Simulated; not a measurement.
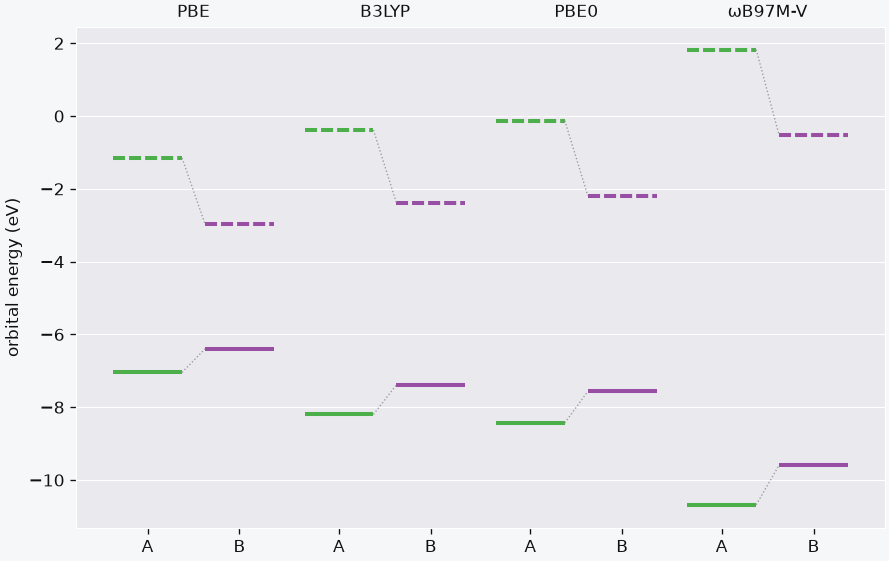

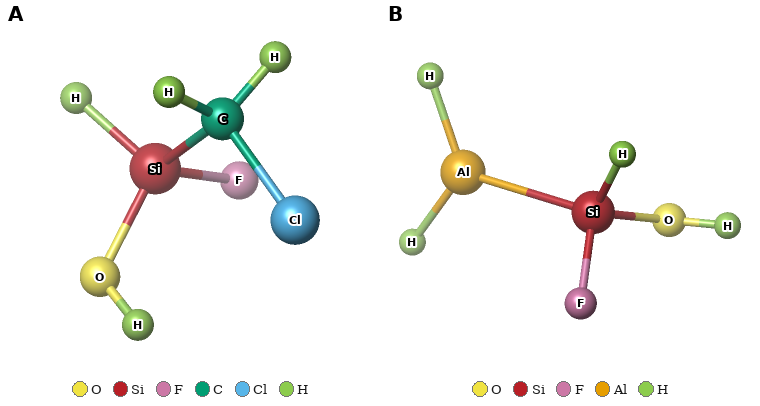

One change: A, CH₄ClFOSi (SMILES O[Si@H](F)CCl), becomes B, AlSiH₄OF (SMILES O[Si@H](F)[AlH2]). CH₂Cl (bound through C) on Si is replaced by AlH₂. HOMO (solid) and LUMO (dashed) computed in def2-TZVPP at PBE0-D4/def2-TZVP geometries, both minima by their frequencies, gas phase. Empty levels above zero depend strongly on the basis.

### What does the change do to HOMO and LUMO?

PBE: the HOMO rises by 0.65 eV, the LUMO falls by 1.81 eV, and the separation goes from 5.89 to 3.43 eV. B3LYP: the HOMO rises by 0.81 eV, the LUMO falls by 2.00 eV, and the separation goes from 7.81 to 5.00 eV. PBE0: the HOMO rises by 0.87 eV, the LUMO falls by 2.06 eV, and the separation goes from 8.30 to 5.38 eV. ωB97M-V: the HOMO rises by 1.10 eV, the LUMO falls by 2.36 eV, and the separation goes from 12.51 to 9.05 eV.

### Do the functionals agree on the effect?

They agree on the direction for both levels; the HOMO shift lies between 0.65 and 1.10 eV and the LUMO shift between −2.36 and −1.81 eV, while the separations themselves differ by up to 6.6 eV between functionals.

Known limits of this run: one conformer of each flexible molecule.
